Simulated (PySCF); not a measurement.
**cyclobutanecarbonyl chloride (C5H7ClO): a tour of settings**

Aim: see how cyclobutanecarbonyl chloride (C5H7ClO) (`O=C(Cl)C1CCC1`) answers to the choice of functional, basis, grid and SCF options.

Computed with PySCF 2.14.0, with density-fitted response routines of our own, on a single molecule, in the gas phase or a continuum. Atoms are numbered from 0 throughout.

## (1) The starting structure

14 atoms, charge 0, multiplicity 1; geometry from: GFN2-xTB.

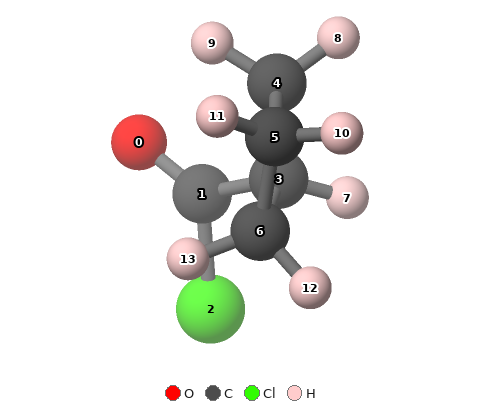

The starting geometry (oxygen red, carbon dark grey, chlorine green, hydrogen pink), atoms numbered.

## (2) J couplings: PBE0/pcSseg-0

Job settings and geometry (Å):

```
{"job": {"kind": "j", "xc": "PBE0", "basis": "pcSseg-0"}, "charge": 0, "multiplicity": 1}
O      1.737632     1.596144    -1.232052
C      1.708987     0.633264    -0.544398
Cl     3.129974    -0.436906    -0.467018
C      0.596272     0.099609     0.280747
C     -0.709862     0.911541     0.256087
C     -1.477890    -0.343918    -0.183879
C     -0.149491    -1.089456    -0.376695
H      0.960658    -0.140241     1.279068
H     -1.005025     1.340007     1.210161
H     -0.688524     1.696182    -0.496674
H     -2.093727    -0.769208     0.604944
H     -2.080884    -0.230762    -1.080847
H     -0.048771    -2.037717     0.144308
H      0.119971    -1.229011    -1.420897
```

Level: PBE0/pcSseg-0 indirect spin-spin coupling, non-relativistic, gas phase.

Run with:

```bash
OMP_NUM_THREADS=1 python probes_run.py task.json out
```

One launch serves the whole session: the jobs run in the order shown.

What it wrote:

```text
coarse grid: 12480 points
cycle   1  E = -728.3835704737  dE =  1.049e+00  |g| = 7.828e-01  |ddm| = 4.012e+00
cycle   2  E = -727.8549640346  dE =  5.286e-01  |g| = 1.851e+00  |ddm| = 3.321e+00
cycle   3  E = -728.5131929545  dE = -6.582e-01  |g| = 1.720e-01  |ddm| = 2.310e+00
cycle   4  E = -728.5203957360  dE = -7.203e-03  |g| = 7.065e-02  |ddm| = 3.839e-01
cycle   5  E = -728.5214673731  dE = -1.072e-03  |g| = 1.326e-02  |ddm| = 1.011e-01
cycle   6  E = -728.5215047683  dE = -3.740e-05  |g| = 4.256e-03  |ddm| = 2.524e-02
cycle   7  E = -728.5215091122  dE = -4.344e-06  |g| = 1.078e-03  |ddm| = 7.552e-03
final grid: 116600 points
cycle   8  E = -728.5267904945  dE = -1.826e-05  |g| = 7.960e-03  |ddm| = 3.389e-02
cycle   9  E = -728.5267613535  dE =  2.914e-05  |g| = 1.465e-02  |ddm| = 2.596e-02
cycle  10  E = -728.5268032552  dE = -4.190e-05  |g| = 2.113e-03  |ddm| = 1.838e-02
cycle  11  E = -728.5268042096  dE = -9.544e-07  |g| = 1.252e-04  |ddm| = 2.446e-03
cycle  12  E = -728.5268042133  dE = -3.687e-09  |g| = 5.496e-05  |ddm| = 3.551e-04
cycle  13  E = -728.5268042140  dE = -7.046e-10  |g| = 1.742e-05  |ddm| = 1.100e-04
converged SCF energy = -728.5268042140

Indirect spin-spin couplings (Hz)
  i      j    bonds     total        FC       PSO       DSO        SD
  0 O    1 C    1     28.445    12.674    15.912    -0.141         -
  0 O    3 C    2     -0.689    -2.333     1.626     0.017         -
  0 O    4 C    3     -2.424    -2.649     0.235    -0.011         -
  0 O    5 C    4      0.297     0.256     0.020     0.022         -
  0 O    6 C    3     -2.707    -2.699    -0.030     0.022         -
  0 O    7 H    3     -2.878    -3.407     0.285     0.243         -
  0 O    8 H    4      0.232     0.048     0.078     0.106         -
  0 O    9 H    4      0.254     0.184     0.280    -0.210         -
  0 O   13 H    4      0.184     0.237    -0.044    -0.008         -
  1 C    3 C    1    106.744   108.475    -2.107     0.376         -
  1 C    4 C    2     -5.751    -5.608    -0.206     0.063         -
  1 C    5 C    3      9.203     9.162     0.057    -0.016         -
  1 C    6 C    2     -8.509    -8.328    -0.267     0.085         -
  1 C    7 H    2    -11.901   -12.034    -0.126     0.259         -
  1 C    8 H    3      4.039     4.151     0.029    -0.142         -
  1 C    9 H    3      8.022     8.093    -0.356     0.285         -
  1 C   10 H    4     -0.641    -0.542     0.173    -0.272         -
  1 C   11 H    4      1.251     1.296     0.065    -0.110         -
  1 C   12 H    3      2.815     2.859     0.055    -0.099         -
  1 C   13 H    3      9.147     8.736    -0.049     0.459         -
  3 C    4 C    1     61.988    60.712     1.001     0.275         -
  3 C    5 C    2    -14.051   -14.031    -0.095     0.075         -
  3 C    6 C    1     57.417    55.768     1.369     0.280         -
  3 C    7 H    1    155.185   152.699     1.149     1.337         -
  3 C    8 H    2     -6.167    -6.419     0.292    -0.040         -
  3 C    9 H    2     -7.714    -8.101     0.358     0.030         -
  3 C   10 H    3      1.821     1.940     0.060    -0.179         -
  3 C   11 H    3      6.816     7.090     0.061    -0.336         -
  3 C   12 H    2     -6.603    -6.882     0.296    -0.017         -
  3 C   13 H    2     -6.726    -7.072     0.312     0.034         -
  4 C    5 C    1     65.311    63.709     1.376     0.227         -
  4 C    6 C    2    -16.617   -16.598    -0.075     0.056         -
  4 C    7 H    2     -6.191    -6.443     0.319    -0.066         -
  4 C    8 H    1    147.834   145.690     1.171     0.973         -
  4 C    9 H    1    143.476   141.371     1.063     1.042         -
  4 C   10 H    2     -7.594    -7.803     0.346    -0.137         -
  4 C   11 H    2     -6.960    -7.151     0.353    -0.161         -
  4 C   12 H    3      5.907     6.174     0.124    -0.392         -
  4 C   13 H    3      1.271     1.431     0.065    -0.225         -
  5 C    6 C    1     65.341    63.823     1.291     0.228         -
  5 C    7 H    3      1.465     1.586     0.099    -0.220         -
  5 C    8 H    2     -6.619    -6.802     0.367    -0.185         -
  5 C    9 H    2     -7.776    -8.005     0.346    -0.117         -
  5 C   10 H    1    142.379   140.178     1.273     0.928         -
  5 C   11 H    1    146.763   144.620     1.223     0.920         -
  5 C   12 H    2     -6.448    -6.622     0.354    -0.181         -
  5 C   13 H    2     -7.710    -7.949     0.351    -0.111         -
  6 C    7 H    2     -9.268    -9.633     0.383    -0.018         -
  6 C    8 H    3      5.788     6.055     0.128    -0.395         -
  6 C    9 H    3      1.510     1.678     0.053    -0.221         -
  6 C   10 H    2     -7.416    -7.609     0.323    -0.130         -
  6 C   11 H    2     -7.001    -7.168     0.325    -0.157         -
  6 C   12 H    1    150.670   148.667     1.021     0.983         -
  6 C   13 H    1    142.617   140.524     1.045     1.048         -
  7 H    8 H    3      6.431     6.178    -0.152     0.405         -
  7 H    9 H    3      4.008     5.195     0.932    -2.119         -
  7 H   10 H    4     -0.459    -0.269     0.191    -0.381         -
  7 H   11 H    4     -2.126    -0.963     0.948    -2.111         -
  7 H   12 H    3      8.263     7.846    -0.163     0.580         -
  7 H   13 H    3      4.339     5.451     0.948    -2.059         -
  8 H    9 H    2    -13.533   -12.566     0.975    -1.942         -
  8 H   10 H    3      7.469     7.416    -0.085     0.137         -
  8 H   11 H    3      1.645     2.814     0.775    -1.944         -
  8 H   12 H    4      0.165     0.943     0.617    -1.395         -
  8 H   13 H    4     -2.011    -0.789     0.944    -2.166         -
  9 H   10 H    3      4.460     5.836     0.899    -2.274         -
  9 H   11 H    3      7.899     7.768    -0.151     0.281         -
  9 H   12 H    4     -2.004    -0.775     0.928    -2.156         -
  9 H   13 H    4     -0.309    -0.081     0.143    -0.372         -
 10 H   11 H    2    -13.116   -11.981     1.066    -2.201         -
 10 H   12 H    3      7.246     7.181    -0.101     0.166         -
 10 H   13 H    3      4.230     5.586     0.894    -2.250         -
 11 H   12 H    3      1.694     2.857     0.763    -1.926         -
 11 H   13 H    3      7.781     7.627    -0.150     0.304         -
 12 H   13 H    2    -13.181   -12.287     0.969    -1.863         -
```

It took 14 s on 1 thread of Arm Neoverse N1, shared host; peak memory 0.6 GiB.

The basis is not made for couplings: without tight functions at the nuclei these values are rough.

A choice of the couplings up to four bonds, sorted by the number of bonds, with means over like pairs; isotopes 13C, 1H, 17O:

```tsv
pair	bonds	J (Hz)	Fermi contact (Hz)	dihedral (°)
C3–H7	1	155.2	152.7	–
C4–H8	1	149.3	147.2	–
C5–H11	1	146.8	144.6	–
C4–H9	1	143.0	140.9	–
C5–H10	1	142.4	140.2	–
C1–C3	1	106.7	108.5	–
C4–C5	1	65.3	63.8	–
C3–C4	1	59.7	58.2	–
O0–C1	1	28.4	12.7	–
C4–C6	2	-16.6	-16.6	–
C3–C5	2	-14.1	-14.0	–
H8–H9	2	-13.4	-12.4	–
H10–H11	2	-13.1	-12.0	–
C1–H7	2	-11.9	-12.0	–
C5–H9	2	-7.7	-8.0	–
C4–H7	2	-7.7	-8.0	–
C4–H10	2	-7.5	-7.7	–
C3–H9	2	-7.2	-7.6	–
C1–C5	3	9.2	9.2	–
C1–H9	3	8.6	8.4	9
H9–H11	3	7.8	7.7	-13
H8–H10	3	7.4	7.3	-11
H7–H8	3	7.3	7.0	13
C3–H11	3	6.8	7.1	–
C4–H12	3	5.8	6.1	–
H9–H10	3	4.3	5.7	-139
H7–H9	3	4.2	5.3	138
H7–H11	4	-2.1	-1.0	–
H8–H13	4	-2.0	-0.8	–
C1–H11	4	1.3	1.3	–
```

The spin-dipole term was not solved, so all couplings lack that part.

The response was solved for the nuclei of C, H alone, so couplings that need other nuclei can be missing.

Quadrupole couplings from the field gradients of the same density:

```tsv
atom	isotope	eQq/h (MHz)	η
Cl2	35Cl	-61.8	0.28
O0	17O	10.5	0.44
```

## (3) NMR shieldings: PBE0/IGLO-II

Same as in step 2 but for these lines:

```diff
@@ -1,2 +1,2 @@
-{"job": {"kind": "j", "xc": "PBE0", "basis": "pcSseg-0"}, "charge": 0, "multiplicity": 1}
+{"job": {"kind": "nmr", "xc": "PBE0", "basis": "IGLO-II", "pop": true, "scf": {"guess": "atom"}}, "charge": 0, "multiplicity": 1}
 O      1.737632     1.596144    -1.232052
```

Level: GIAO PBE0/IGLO-II NMR shielding, non-relativistic, gas phase.

What it wrote:

```text
final grid: 116600 points
cycle   1  E = -729.3441485411  dE =  2.263e+00  |g| = 1.292e+00  |ddm| = 3.197e+00
cycle   2  E = -728.7638063858  dE =  5.803e-01  |g| = 2.063e+00  |ddm| = 2.727e+00
cycle   3  E = -729.6895485911  dE = -9.257e-01  |g| = 4.183e-01  |ddm| = 2.048e+00
cycle   4  E = -729.7203890123  dE = -3.084e-02  |g| = 1.546e-01  |ddm| = 3.629e-01
cycle   5  E = -729.7249300363  dE = -4.541e-03  |g| = 3.277e-02  |ddm| = 1.312e-01
cycle   6  E = -729.7251310339  dE = -2.010e-04  |g| = 8.908e-03  |ddm| = 3.797e-02
cycle   7  E = -729.7251447798  dE = -1.375e-05  |g| = 2.947e-03  |ddm| = 8.320e-03
cycle   8  E = -729.7251469090  dE = -2.129e-06  |g| = 6.786e-04  |ddm| = 3.333e-03
cycle   9  E = -729.7251470275  dE = -1.185e-07  |g| = 1.874e-04  |ddm| = 7.677e-04
cycle  10  E = -729.7251470359  dE = -8.311e-09  |g| = 6.182e-05  |ddm| = 2.103e-04
cycle  11  E = -729.7251470368  dE = -9.506e-10  |g| = 1.252e-05  |ddm| = 6.571e-05
converged SCF energy = -729.7251470368

GIAO shielding tensors (ppm)
atom      isotropic    diamagn.    paramagn.     s11        s22        s33       span
  0 O     -227.991     397.814    -625.804   -597.271   -352.521    265.820    863.091
  1 C        3.357     247.877    -244.521   -105.990     47.609     68.451    174.441
  2 Cl     509.961    1146.340    -636.379    142.872    421.790    965.221    822.349
  3 C      140.593     248.625    -108.032    120.816    128.371    172.592     51.776
  4 C      166.965     246.843     -79.878    152.297    163.707    184.891     32.593
  5 C      172.833     246.505     -73.672    162.456    170.066    185.977     23.521
  6 C      159.925     244.970     -85.046    138.589    155.770    185.415     46.826
  7 H       28.474      30.387      -1.913     24.867     28.909     31.647      6.780
  8 H       30.106      30.374      -0.268     26.564     27.399     36.355      9.791
  9 H       29.329      31.229      -1.900     26.083     28.259     33.646      7.564
 10 H       30.081      30.520      -0.439     26.955     27.634     35.655      8.701
 11 H       30.209      29.926       0.284     26.889     27.095     36.644      9.755
 12 H       29.451      29.942      -0.491     25.768     28.005     34.580      8.812
 13 H       29.762      30.565      -0.804     26.342     29.607     33.336      6.994
```

Wall time 44 s (1 thread of Arm Neoverse N1, shared host); peak memory 0.95 GiB.

Shifts follow as δ = σ(reference) − σ, with reference shieldings (ppm) from runs at the same level and on the same kind of geometry: 1H TMS 32.10, 13C TMS 189.0, 17O H2O 336.1. The references are single molecules in the gas phase, so shifts against H2O, NH3, PH3, H3PO4 or CFCl3 are not on the usual liquid scales and can be off by tens of ppm. Atoms listed in one row are averaged.

```tsv
atoms	environment	σ (ppm)	δ (ppm)
C1	carbonyl carbon bonded to Cl	3.4	185.7
C3	sp3 CH α to a carbonyl	140.6	48.4
C4, C6	sp3 CH2 in a ring	163.4	25.6
C5	sp3 CH2 in a ring	172.8	16.2
H7	hydrogen on an sp3 CH α to a carbonyl	28.47	3.63
H9, H13	hydrogen on an sp3 CH2 in a ring	29.55	2.56
H8, H12	hydrogen on an sp3 CH2 in a ring	29.78	2.32
H10	hydrogen on an sp3 CH2 in a ring	30.08	2.02
H11	hydrogen on an sp3 CH2 in a ring	30.21	1.89
O0	carbonyl oxygen	-228.0	564.1
Cl2	chlorine bonded to C	510	–
```

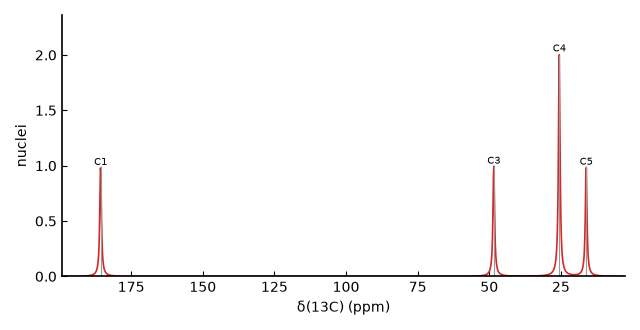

13C lines at the computed shifts, without couplings. Lines are broadened to a width of 0.68 ppm (Lorentzian).

Charges from the same density, by scheme (e):

```tsv
atoms	Mulliken	IAO	Hirshfeld	ESP fit
O0	-0.30	-0.35	-0.20	-0.32
C1	0.40	0.37	0.19	0.24
Cl2	-0.21	-0.11	-0.06	-0.14
C3	-0.21	-0.17	-0.04	0.29
C4, C6	-0.16	-0.27	-0.07	-0.22
C5	-0.18	-0.28	-0.07	0.10
```

ESP fit charges:

O0 -0.32; C1 0.24; Cl2 -0.14; C3 0.29; C4 -0.18; C5 0.10; C6 -0.26; H7 -0.01; H8 0.04; H9 0.06; H10 0.01; H11 0.00; H12 0.06; H13 0.11

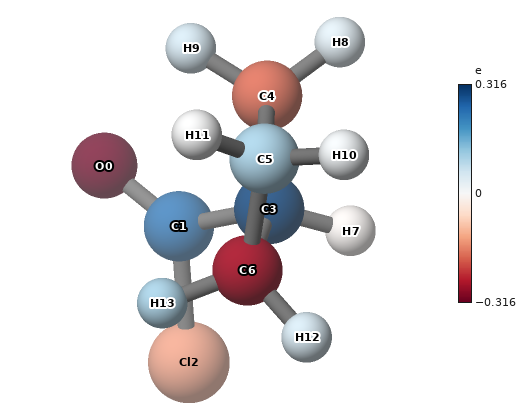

ESP fit charges, as colours on the atoms.

Mayer bond orders: O0–C1 2.09, C1–Cl2 0.95, C1–C3 0.90, C3–C4 0.96, C4–C5 1.00, C5–C6 1.00, C6–C3 0.96.

Ring of atoms C3, C4, C5, C6: NICS(0) -1.0, NICS(1) 0.1, NICS(1)zz 4.8 ppm (means of both faces). The ring holds saturated atoms, so no π current runs round it: these values come from its σ bonds, any local π bonds and neighbouring rings, and say nothing of aromaticity.

## (4) Excited states and response: X3LYP/pcSseg-0

Same as in step 3 but for these lines:

```diff
@@ -1,2 +1,2 @@
-{"job": {"kind": "nmr", "xc": "PBE0", "basis": "IGLO-II", "pop": true, "scf": {"guess": "atom"}}, "charge": 0, "multiplicity": 1}
+{"job": {"kind": "uv", "xc": "X3LYP", "basis": "pcSseg-0", "nstates": 1, "ntriplets": 0, "tda": true}, "charge": 0, "multiplicity": 1}
 O      1.737632     1.596144    -1.232052
```

Level: TDA X3LYP/pcSseg-0, vertical, gas phase, core orbitals frozen in the response.

What it wrote:

```text
coarse grid: 12480 points
cycle   1  E = -728.6898540493  dE =  1.025e+00  |g| = 8.311e-01  |ddm| = 3.969e+00
cycle   2  E = -728.0172038565  dE =  6.727e-01  |g| = 2.052e+00  |ddm| = 3.474e+00
cycle   3  E = -728.8300930092  dE = -8.129e-01  |g| = 2.057e-01  |ddm| = 2.504e+00
cycle   4  E = -728.8401838870  dE = -1.009e-02  |g| = 8.760e-02  |ddm| = 4.452e-01
cycle   5  E = -728.8418284800  dE = -1.645e-03  |g| = 1.733e-02  |ddm| = 1.221e-01
cycle   6  E = -728.8418928259  dE = -6.435e-05  |g| = 5.572e-03  |ddm| = 3.190e-02
cycle   7  E = -728.8419002915  dE = -7.466e-06  |g| = 1.573e-03  |ddm| = 9.587e-03
final grid: 116600 points
cycle   8  E = -728.8428133872  dE = -1.561e-05  |g| = 5.816e-03  |ddm| = 3.323e-02
cycle   9  E = -728.8428020043  dE =  1.138e-05  |g| = 9.434e-03  |ddm| = 1.893e-02
cycle  10  E = -728.8428203816  dE = -1.838e-05  |g| = 1.990e-03  |ddm| = 1.304e-02
cycle  11  E = -728.8428211662  dE = -7.845e-07  |g| = 1.673e-04  |ddm| = 2.320e-03
cycle  12  E = -728.8428211728  dE = -6.657e-09  |g| = 7.145e-05  |ddm| = 4.811e-04
cycle  13  E = -728.8428211742  dE = -1.352e-09  |g| = 9.147e-06  |ddm| = 1.252e-04
cycle  14  E = -728.8428211742  dE = -1.864e-11  |g| = 2.705e-06  |ddm| = 2.077e-05
converged SCF energy = -728.8428211742

Static polarisability (au): isotropic 54.885, principal 42.226 53.370 69.057

Singlet excitations
state   eV       nm        f      main configurations
  1   5.1244    241.9   0.00108   H->L 0.98
```

Wall time 15 s (1 thread of Arm Neoverse N1, shared host); peak memory 0.6 GiB.

Frontier orbitals and where they lie:

```tsv
orbital	eV	atoms
HOMO−3	-9.40	C4 22 %, C6 19 %, C5 18 %
HOMO−2	-8.96	Cl2 85 %, O0 12 %
HOMO−1	-8.71	Cl2 78 %, C4 6 %, C3 6 %
HOMO	-8.22	O0 56 %, Cl2 27 %, C3 9 %
LUMO	-1.14	C1 51 %, O0 33 %, C6 6 %
LUMO+1	1.10	C1 30 %, Cl2 23 %, H7 8 %
LUMO+2	1.56	H7 13 %, H10 12 %, H12 11 %
```

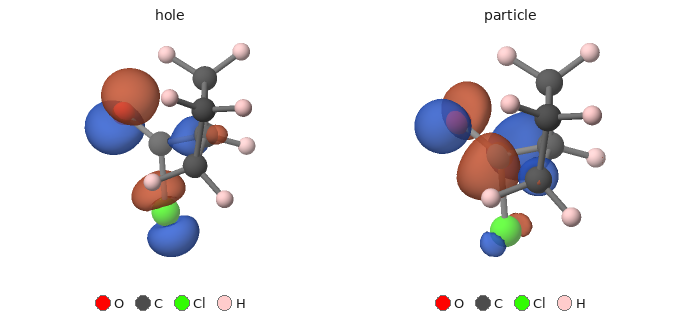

Leading natural transition orbitals of singlet state 1: the electron leaves the hole (left) for the particle orbital (right).

Further results of this job:

```tsv
property	computed
dipole moment (D)	3.25
polarisability (Å³)	8.13
HOMO–LUMO gap (eV)	7.08
−ε(HOMO) (eV)	8.22
```

Orbitals, density, ELF and potential are computed afterwards from the orbital file.

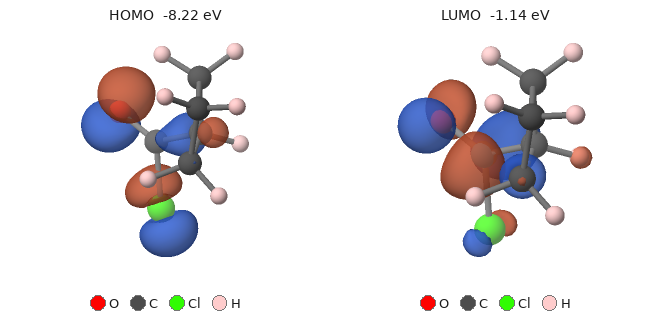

Frontier orbitals at X3LYP/pcSseg-0; each surface holds 70 % of the orbital's density, blue and red mark the sign.

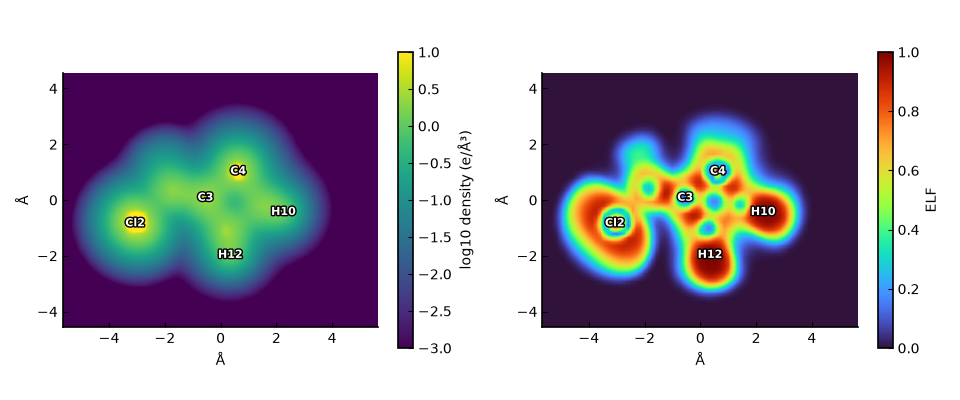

Density (left) and ELF (right) in a plane through or near 5 of the atoms.

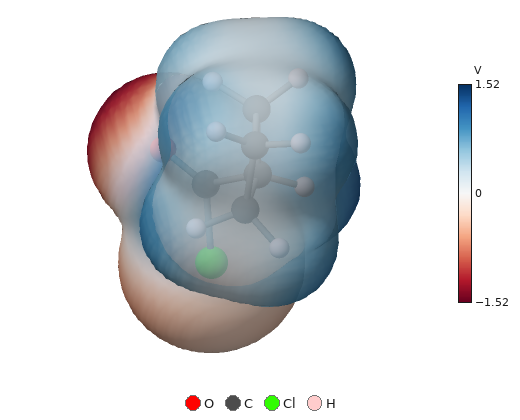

Electrostatic potential on the surface of density 0.002 e/bohr³; red is low, blue high. It runs from -1.52 V near O0 to 1.15 V near H7.

(Part 1 of 2 ends here.)
